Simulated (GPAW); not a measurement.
Two runs on HgBr2 (2H monolayer).

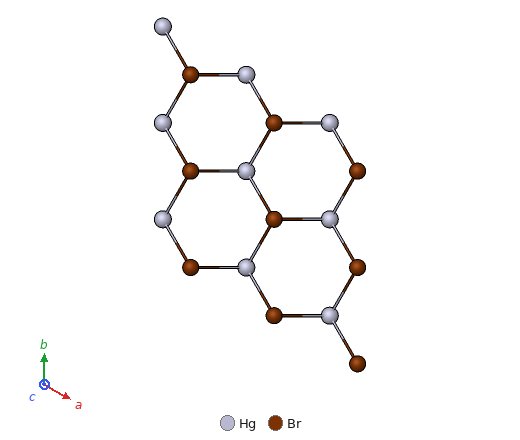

The structure (mercury light grey, bromine brown). 3×3×1 cells are drawn.

The cell holds 3 atoms: 1 Hg and 2 Br. Its edges and angles: a = 3.979 Å, b = 3.979 Å, c = 14.200 Å, α = 90.0°, β = 90.0°, γ = 120.0°. Vacuum lies along c.

```xyz
3
Lattice="3.9786 0.0000 0.0000 -1.9893 3.4455 0.0000 0.0000 0.0000 14.2000" Properties=species:S:1:pos:R:3
Hg    0.0000    2.2970    7.1000
Br    1.9893    1.1485    8.8689
Br    1.9893    1.1485    5.3311
```

The structure was relaxed with PBE. The runs that relaxed it are not among those shown. Spin-orbit coupling is left out unless a run names it.

The first (GPAW, one-shot HSE06 on PBE, PAW, 6×6×1 mesh, static) moved the gap on the mesh from 1.78 eV to 2.67 eV.

Question: What gap does the second give (GPAW, G0W0 on PBE, extrapolated in the cutoff, PAW, 6×6×1 mesh, screening to 80 eV, full frequency, Hilbert transform)?

3.51 eV, that is +0.83 eV from the first. The hybrid holds a fixed share of exchange, while G0W0 computes the screening of this system.

These stock PAW sets were not made for GW; the filled d or f shell of Br lies in the frozen core, which bears on start and correction.

In the G0W0, extrapolated in the cutoff run levels were corrected at 1 k point alone, so a gap called «on the mesh» is the least over those, and an edge elsewhere would be missed.

Wall times in the study that this comes from, which may hold more runs than are used here (GPAW, HgBr2, 3 atoms, cutoff 450 eV), all on 4 MPI ranks of Arm Neoverse V1, shared host:

| run | level | k-mesh | bands | screening cutoff | frequencies | wall time |
| --- | --- | --- | --- | --- | --- | --- |
| SCF | PBE | 9×9×1 | – | – | – | 8.9 s |
| states at fixed density | PBE | 6×6×1 | 326 | – | – | 2.4 min |
| hybrid levels | HSE06 on PBE | 6×6×1 | – | – | – | 3.9 s |
| G0W0 | PBE | 6×6×1 | – | 80 eV | full frequency | 4.9 min |

Each time is that of one step. Some steps read the files of earlier runs, which need not all be listed here.

[Paths, hosts, dates, memory and timing lines, banners, echoed tables and standing remarks are left out of the program output.]

[Logs are printed without paths, hosts, clocks, repeated set-up lines and the standing remarks that a program may print on its own settings, such as how far it seeks lower states.]

[Runs of the session that timed out or met a known fault of the program may be left out.]

[Hosts, paths, dates, database ids (printed as entryN), source tags and the programs' standing remarks are cut or masked in the printed files.]
